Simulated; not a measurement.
# YP: vibrational heat capacity

YP, cubic, space group F4̄3m (No. 216); a = 6.223 Å. The phonons behind the curve were computed with PBEsol by linear response on a 4 × 4 × 4 mesh of wavevectors (a plane-wave cutoff of 980 eV and 8 × 8 × 8 k-points), at the computed lattice constants.

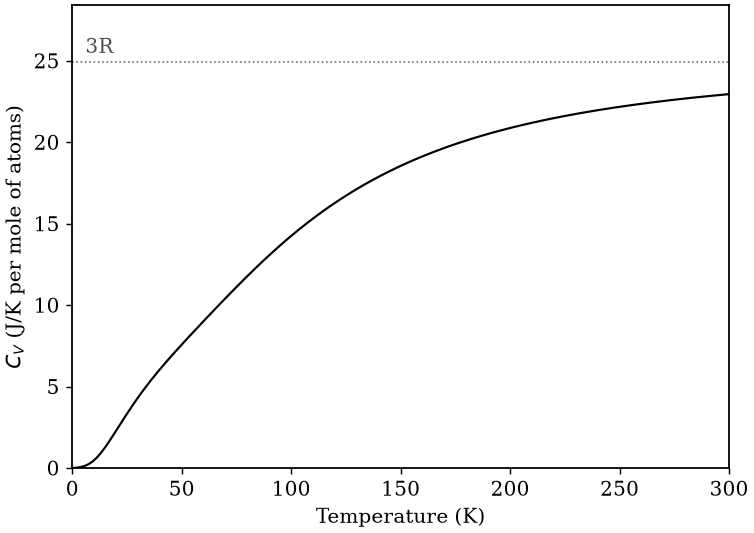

At 300 K the heat capacity is 22.9 J/K per mole of atoms, 92 % of the classical 3R = 24.9. Half of 3R is reached at 85 K and 90 % at 265 K. The highest phonon frequency is 346 cm⁻¹, which corresponds to 497 K: far below that temperature the stiffest modes are hardly excited. All of this is harmonic, at constant volume.

The structure was drawn up for calculations; no measured crystal of this kind stands behind it.

Measured cost: 2.7 min on 4 threads of Arm Neoverse V1, shared host (DFPT phonons, PBEsol, YP, 2 atoms, k-mesh 8×8×8, cutoff 979.6 eV, q-mesh 4×4×4).
